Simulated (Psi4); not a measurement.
## Energy and gradient calculation of CH4S2 (charge +1) (part 1 of 2)

System: CH4S2, charge +1, multiplicity 2.
Method: HF/aug-cc-pVDZ, UHF (Psi4 1.11).

The geometry is that of the parent species in another charge or spin state. The geometry comes from this level: PBE0-D4/def2-TZVP.

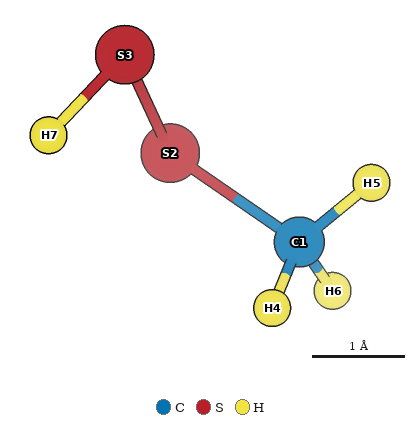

Fig. 1: The structure (ball-and-stick view, seen at a tilt; atoms are numbered from 1 in the order of the input). Bond lengths as drawn: C–H 1.09 Å, C–S 1.80 Å, H–S 1.35 Å and S–S 2.04 Å.

## The input (run.py)
```python
import psi4

psi4.set_memory(1600000000)
psi4.set_num_threads(1)
psi4.core.set_output_file('ch4s2.out', False)

geom = psi4.geometry("""
1 2
C
S 1 1.802444
S 2 2.036867 1 103.00152
H 1 1.089785 2 111.10363 3 66.36618
H 1 1.089247 4 110.3557 2 123.27932
H 1 1.092726 5 109.30298 4 -120.12181
H 3 1.348768 2 99.27326 1 -87.63011
symmetry c1
""")

options = {'reference': 'uhf', 'puream': True, 'e_convergence': 1e-09, 'd_convergence': 1e-08, 'scf_type': 'pk', 'maxiter': 100}
psi4.set_options(options)

E, wfn = psi4.gradient('scf/aug-cc-pVDZ', return_wfn=True)
psi4.oeprop(wfn, 'QUADRUPOLE', 'LOWDIN_CHARGES', 'WIBERG_LOWDIN_INDICES')
print('gradient / Eh bohr^-1')
print(E.np.round(6))
print(f'energy = {wfn.energy():.10f} Eh')
for k, v in sorted(psi4.core.scalar_variables().items()):
    print(f'{k:45s} {v:18.10f}')
```

Hardware: 1 thread of AMD EPYC (Zen 3), 192 GiB of memory available, shared host.

Run as:
```bash
python run.py
```

## The program's output
```
gradient() will perform analytic gradient computation.

   => Loading Basis Set <=

    Name: AUG-CC-PVDZ
    Role: ORBITAL
    Keyword: BASIS

         ---------------------------------------------------------
                                   SCF
                              UHF Reference
                        1 Threads,   1525 MiB Core
         ---------------------------------------------------------

  ==> Geometry <==

    Molecular point group: c1
    Full point group: C1

    Geometry (in Angstrom), charge = 1, multiplicity = 2:

       Center              X                  Y                   Z               Mass
    ------------   -----------------  -----------------  -----------------  -----------------
         C            0.016648325701     0.820242473504    -1.639160149993    12.000000000000
         S            0.016648325701     0.820242473504     0.163283850007    31.972071174400
         S            0.016648325701    -1.164407601079     0.621531880168    31.972071174400
         H           -0.914771659658     0.412660189511    -2.031543685419     1.007825032230
         H            0.867580815691     0.260691487432    -2.025522180315     1.007825032230
         H            0.106018872742     1.866962235942    -1.939893845012     1.007825032230
         H           -1.313354138441    -1.388564119606     0.616797072752     1.007825032230

  Running in c1 symmetry.

  Rotational constants: A =      0.57268  B =      0.14812  C =      0.12342 [cm^-1]
  Rotational constants: A =  17168.62783  B =   4440.65026  C =   3699.89872 [MHz]
  Nuclear repulsion =  150.145597184467590

  Charge       = 1
  Multiplicity = 2
  Electrons    = 41
  Nalpha       = 21
  Nbeta        = 20

  ==> Algorithm <==

  SCF Algorithm Type is PK.
  DIIS enabled.
  MOM disabled.
  Fractional occupation disabled.
  Guess Type is SAD.
  Energy threshold   = 1.00e-09
  Density threshold  = 1.00e-08
  Integral threshold = 1.00e-12

  ==> Primary Basis <==

  Basis Set: AUG-CC-PVDZ
    Blend: AUG-CC-PVDZ
    Number of shells: 51
    Number of basis functions: 113
    Number of Cartesian functions: 119
    Spherical Harmonics?: true
    Max angular momentum: 2

  ==> Integral Setup <==

  Using in-core PK algorithm.
   Calculation information:
      Number of atoms:                   7
      Number of AO shells:              51
      Number of primitives:            159
      Number of atomic orbitals:       119
      Number of basis functions:       113

      Integral cutoff                 1.00e-12
      Number of threads:                 1

  Performing in-core PK
  Using 41492922 doubles for integral storage.
  We computed 878356 shell quartets total.
  Whereas there are 879801 unique shell quartets.

  ==> DiskJK: Disk-Based J/K Matrices <==

    J tasked:                  Yes
    K tasked:                  Yes
    wK tasked:                  No
    Memory [MiB]:             1144
    Schwarz Cutoff:          1E-12

  Minimum eigenvalue in the overlap matrix is 5.6058851583E-04.
  Reciprocal condition number of the overlap matrix is 5.8551702317E-05.
    Using symmetric orthogonalization.

  ==> Pre-Iterations <==

  SCF Guess: Superposition of Atomic Densities via on-the-fly atomic UHF (no occupation information).

   -------------------------
    Irrep   Nso     Nmo
   -------------------------
     A        113     113
   -------------------------
    Total     113     113
   -------------------------

  ==> Iterations <==

                        Total Energy        Delta E     RMS |[F,P]|

   @UHF iter SAD:  -834.89879253257436   -8.34899e+02   0.00000e+00
   @UHF iter   1:  -834.84446791936966    5.43246e-02   3.23012e-03 ADIIS/DIIS
   @UHF iter   2:  -834.93575606381819   -9.12881e-02   1.39138e-03 ADIIS/DIIS
   @UHF iter   3:  -834.95444218766966   -1.86861e-02   4.53451e-04 ADIIS/DIIS
   @UHF iter   4:  -834.95906555578074   -4.62337e-03   1.58753e-04 ADIIS/DIIS
   @UHF iter   5:  -834.95994604315206   -8.80487e-04   7.84738e-05 DIIS
   @UHF iter   6:  -834.96020986558153   -2.63822e-04   3.89476e-05 DIIS
   @UHF iter   7:  -834.96030086002122   -9.09944e-05   2.42221e-05 DIIS
   @UHF iter   8:  -834.96034129290297   -4.04329e-05   1.70453e-05 DIIS
   @UHF iter   9:  -834.96036981971724   -2.85268e-05   1.07311e-05 DIIS
   @UHF iter  10:  -834.96038335914830   -1.35394e-05   5.35472e-06 DIIS
   @UHF iter  11:  -834.96038612984842   -2.77070e-06   2.53481e-06 DIIS
   @UHF iter  12:  -834.96038663011029   -5.00262e-07   1.20585e-06 DIIS
   @UHF iter  13:  -834.96038671863073   -8.85204e-08   5.93388e-07 DIIS
   @UHF iter  14:  -834.96038674048384   -2.18531e-08   2.80947e-07 DIIS
   @UHF iter  15:  -834.96038674531178   -4.82794e-09   1.34417e-07 DIIS
   @UHF iter  16:  -834.96038674641682   -1.10504e-09   6.80996e-08 DIIS
   @UHF iter  17:  -834.96038674667511   -2.58296e-10   3.48550e-08 DIIS
   @UHF iter  18:  -834.96038674673207   -5.69571e-11   1.59045e-08 DIIS
   @UHF iter  19:  -834.96038674674173   -9.66338e-12   7.53147e-09 DIIS
  Energy and wave function converged.

  ==> Post-Iterations <==

   @Spin Contamination Metric:   1.617741099E-02
   @S^2 Expected:                7.500000000E-01
   @S^2 Observed:                7.661774110E-01
   @S   Expected:                5.000000000E-01
   @S   Observed:                5.000000000E-01

    Orbital Energies [Eh]
    ---------------------

    Alpha Occupied:

       1A    -92.318938     2A    -92.216317     3A    -11.491072
       4A     -9.316017     5A     -9.218039     6A     -7.011145
       7A     -6.993565     8A     -6.990948     9A     -6.899194
      10A     -6.897905    11A     -6.895147    12A     -1.374774
      13A     -1.203330    14A     -1.089047    15A     -0.863718
      16A     -0.835981    17A     -0.800245    18A     -0.771364
      19A     -0.720998    20A     -0.679736    21A     -0.601254

    Alpha Virtual:

      22A     -0.125741    23A     -0.103768    24A     -0.081203
      25A     -0.066762    26A     -0.061714    27A     -0.046468
      28A     -0.033690    29A     -0.021748    30A     -0.013910
      31A     -0.012066    32A     -0.009945    33A      0.008071
      34A      0.022279    35A      0.031123    36A      0.041936
      37A      0.044214    38A      0.059852    39A      0.064175
      40A      0.081555    41A      0.083995    42A      0.101996
      43A      0.127293    44A      0.144900    45A      0.166368
      46A      0.205860    47A      0.214530    48A      0.218637
      49A      0.263247    50A      0.275931    51A      0.277382
      52A      0.292806    53A      0.294567    54A      0.329607
      55A      0.336033    56A      0.346832    57A      0.356067
      58A      0.382726    59A      0.393621    60A      0.398206
      61A      0.419239    62A      0.435751    63A      0.449739
      64A      0.457192    65A      0.473199    66A      0.502322
      67A      0.505188    68A      0.513429    69A      0.558650
      70A      0.601923    71A      0.673951    72A      0.699665
      73A      0.719457    74A      0.741727    75A      0.766561
      76A      0.813456    77A      0.847159    78A      0.864565
      79A      0.874679    80A      0.891766    81A      0.904443
      82A      0.921651    83A      0.973301    84A      0.981531
      85A      1.015119    86A      1.035931    87A      1.046376
      88A      1.072562    89A      1.107884    90A      1.172339
      91A      1.205172    92A      1.209943    93A      1.272710
      94A      1.333288    95A      1.524338    96A      1.571620
      97A      1.594589    98A      1.659585    99A      1.682885
     100A      1.783778   101A      1.841137   102A      1.861958
     103A      1.908464   104A      1.987477   105A      2.002918
     106A      2.009791   107A      2.160254   108A      2.227870
     109A      2.303820   110A      2.314337   111A      2.616516
     112A      2.705642   113A      2.747444

    Beta Occupied:

       1A    -92.308778     2A    -92.216560     3A    -11.492369
       4A     -9.304717     5A     -9.218221     6A     -6.986717
       7A     -6.985289     8A     -6.968171     9A     -6.900958
      10A     -6.897807    11A     -6.895169    12A     -1.322909
      13A     -1.201497    14A     -1.040406    15A     -0.834289
      16A     -0.807564    17A     -0.791767    18A     -0.747760
      19A     -0.694883    20A     -0.599791

    Beta Virtual:

      21A     -0.254189    22A     -0.114738    23A     -0.100841
      24A     -0.077104    25A     -0.065097    26A     -0.059957
      27A     -0.042136    28A     -0.027413    29A     -0.018182
      30A     -0.011828    31A     -0.004330    32A     -0.003135
      33A      0.015202    34A      0.023600    35A      0.034724
      36A      0.042649    37A      0.048071    38A      0.064057
      39A      0.071757    40A      0.083205    41A      0.094968
      42A      0.115205    43A      0.135723    44A      0.158488
      45A      0.168786    46A      0.207175    47A      0.226192
      48A      0.235322    49A      0.270306    50A      0.279156
      51A      0.281161    52A      0.294799    53A      0.314335
      54A      0.332529    55A      0.340509    56A      0.357284
      57A      0.361114    58A      0.386133    59A      0.397583
      60A      0.401638    61A      0.426945    62A      0.443318
      63A      0.455273    64A      0.460872    65A      0.482701
      66A      0.504815    67A      0.508452    68A      0.519580
      69A      0.568161    70A      0.604573    71A      0.694450
      72A      0.704534    73A      0.744464    74A      0.753485
      75A      0.773035    76A      0.822848    77A      0.855070
      78A      0.866758    79A      0.888143    80A      0.908761
      81A      0.928777    82A      0.955004    83A      0.981179
      84A      1.005480    85A      1.024723    86A      1.039315
      87A      1.051751    88A      1.082184    89A      1.114393
      90A      1.179307    91A      1.211288    92A      1.217178
      93A      1.275204    94A      1.340897    95A      1.531371
      96A      1.574061    97A      1.595598    98A      1.663454
      99A      1.687914   100A      1.788618   101A      1.845889
     102A      1.863701   103A      1.910629   104A      1.991864
     105A      2.004767   106A      2.009688   107A      2.165159
     108A      2.231089   109A      2.305662   110A      2.315805
     111A      2.618413   112A      2.708304   113A      2.747959

    Final Occupation by Irrep:
              A
    DOCC [    20 ]
    SOCC [     1 ]
    NA   [    21 ]
    NB   [    20 ]

  @UHF Final Energy:  -834.96038674674173

   => Energetics <=

    Nuclear Repulsion Energy =            150.1455971844675901
    One-Electron Energy =               -1440.8076141224796629
    Two-Electron Energy =                 455.7016301912703966
    Total Energy =                       -834.9603867467417331
```

Cost: the Psi4 run behind this (7 atoms in its input) took 42 s of wall time on one thread of AMD EPYC 7R43 (Zen 3). The machine was shared, so the time is rough.
